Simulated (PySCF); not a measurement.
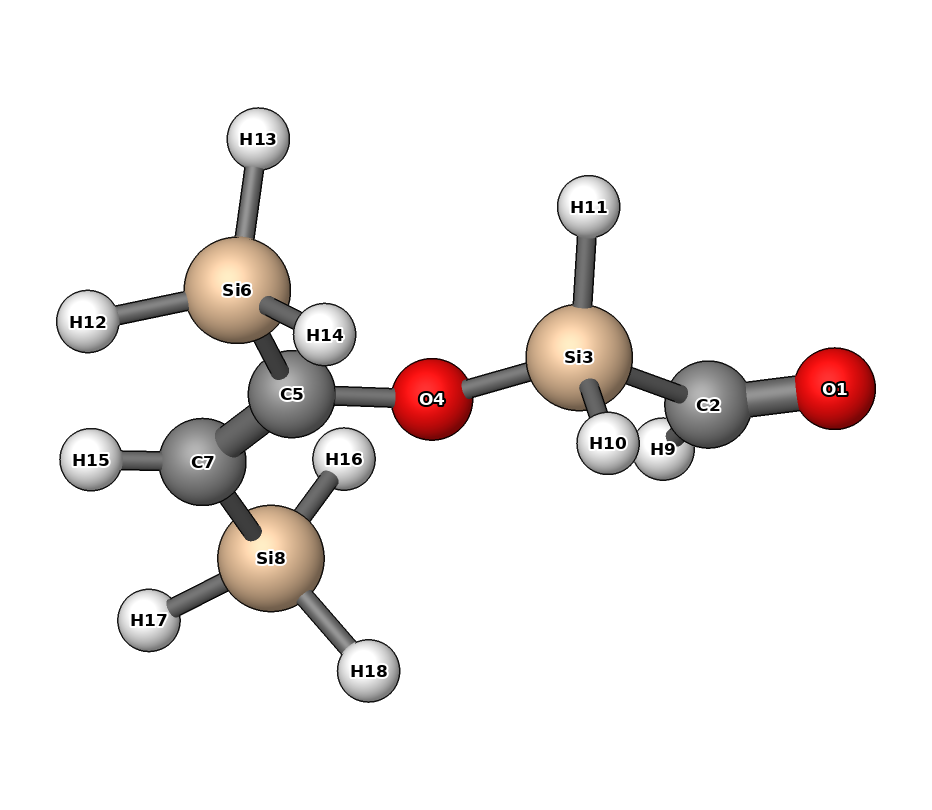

The thickness of each stick grows with its Mayer bond order. Computed geometry: GFN2-xTB optimisation. No frequency run is at hand to confirm it as a minimum. Computed with PBE0/pcSseg-1 (PySCF 2.14.0).

List the Mayer bond orders of O1–C2, C2–Si3, Si3–O4, O4–C5, C5–Si6, C5–C7, C7–Si8 (bonds between heavy atoms, one of each equivalent set).

```
  bond  Mayer order  length (Å)
 O1–C2         1.95       1.204
C2–Si3         0.84       1.911
Si3–O4         0.92       1.612
 O4–C5         0.93       1.368
C5–Si6         0.87       1.891
 C5–C7         1.83       1.336
C7–Si8         0.88       1.882
```

The geometry is semi-empirical. Around Si such bond lengths and angles can be off by a tenth of an ångström or more and by several degrees, and values that hang on the shape move with them.

Time and hardware: the PBE0/pcSseg-1 NMR shielding run behind this (18 atoms in its input) took 74 s on one thread of Arm Neoverse N1, with a peak memory of 0.93 GiB. The host was shared with other jobs, which can slow a run.
